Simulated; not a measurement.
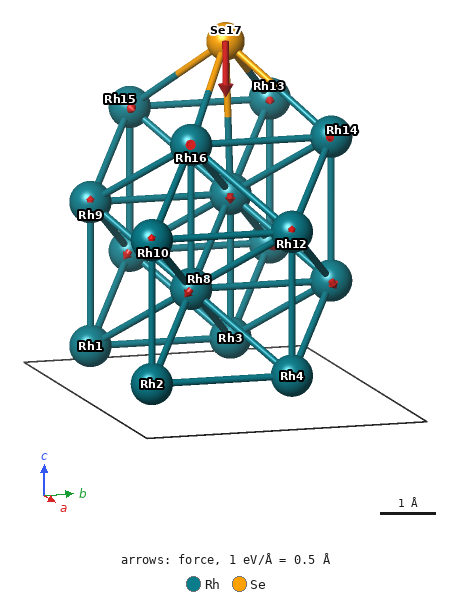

Starting geometry of a slab of composition Rh16Se with the computed forces as red arrows. Style: ball-and-stick. Shown: the cell of the calculation, outlined in the plane, without the vacuum (origin shifted), slightly off an axis.

It is Se on Rh(110), set down by a guess. The run was meant to prepare an end point of a later path (adatom hop) calculation, from a guessed geometry; whether the relaxed structure still is that end point isn't judged here. 4 atoms are held fixed.

Method: DFT PBE-D3(BJ), scalar-relativistic, plane waves, PAW.

Input file:
```yaml
crystal:
  lattice:
    - [7.6, 0.0, 0.0]
    - [0.0, 5.374012, 0.0]
    - [0.0, 0.0, 17.030509]
  atoms:
    - { symbol: Rh, position: [0.25, 0.25, 0.0587182] }
    - { symbol: Rh, position: [0.75, 0.25, 0.0587182] }
    - { symbol: Rh, position: [0.25, 0.75, 0.0587182] }
    - { symbol: Rh, position: [0.75, 0.75, 0.0587182] }
    - { symbol: Rh, position: [0.0, 0.0, 0.1376062] }
    - { symbol: Rh, position: [0.5, 0.0, 0.1376062] }
    - { symbol: Rh, position: [0.0, 0.5, 0.1376062] }
    - { symbol: Rh, position: [0.5, 0.5, 0.1376062] }
    - { symbol: Rh, position: [0.25, 0.25, 0.2164942] }
    - { symbol: Rh, position: [0.75, 0.25, 0.2164942] }
    - { symbol: Rh, position: [0.25, 0.75, 0.2164942] }
    - { symbol: Rh, position: [0.75, 0.75, 0.2164942] }
    - { symbol: Rh, position: [0.0, 0.0, 0.2953822] }
    - { symbol: Rh, position: [0.5, 0.0, 0.2953822] }
    - { symbol: Rh, position: [0.0, 0.5, 0.2953822] }
    - { symbol: Rh, position: [0.5, 0.5, 0.2953822] }
    - { symbol: Se, position: [0.2570579, 0.7292402, 0.3846338] }
basis:
  ecutwfc: 420.0
kpoints:
  mp_grid: { grid: [2, 3, 1] }
hamiltonian:
  xc: pbe
  dispersion: d3bj
scf:
  occupations: { method: gaussian, width: 0.05 }
  lower_state_search: "off"
relax:
  f_tol: 0.03
  max_steps: 60
  adjacent_minimum: "off"
  constraints: [{ sites: [0, 1, 2, 3] }]
```

Run as
```bash
dft run input.yaml --threads 4 --pin off --max-ram 10240MiB --backend cpu --events-out ev --progress --plain --runs-dir out
```

What follows when this structure is relaxed?

Answer. It isn't relaxed: the largest force vector, on Se17, is 2.10 eV/Å. The final displacements follow the starting forces only in part (cosine between the two patterns 0.84). The energy falls by 0.806 eV per cell of the calculation in 6 accepted moves (7 points after the start). The largest force component left free by the constraints goes from 2.1 to 0.011 eV/Å. The line search rejected the trial step at point 6 of the run, counted from 0. Se17 moves most: 0.56 Å at 12° to the normal (−c side). By element the largest moves are Se 0.56 Å, Rh 0.16 Å. The cell stays as it was. Among the contacts that change: Rh11–Se17 2.866 → 2.483 Å, Rh13–Se17 2.871 → 2.596 Å, Rh14–Se17 2.799 → 2.595 Å, Rh15–Se17 2.765 → 2.591 Å. Bond angles that change, for instance: Rh13–Se17–Rh16 113.6° → 128.7°, Rh13–Se17–Rh14 84.1° → 94.4°, Rh11–Se17–Rh13 55.9° → 64.3°.

Limits of the set-up: the k-point mesh may be coarse for a cell with partly filled bands; the periodic images lie only 5.4 Å apart, so the values are limited by the cell's size.

The PBE-D3(BJ) relaxation behind this (17 atoms in its input) took 96 s of wall time on 4 threads of Arm Neoverse V2, with a peak memory of 1.9 GiB. The host was shared, and the program was a development build.
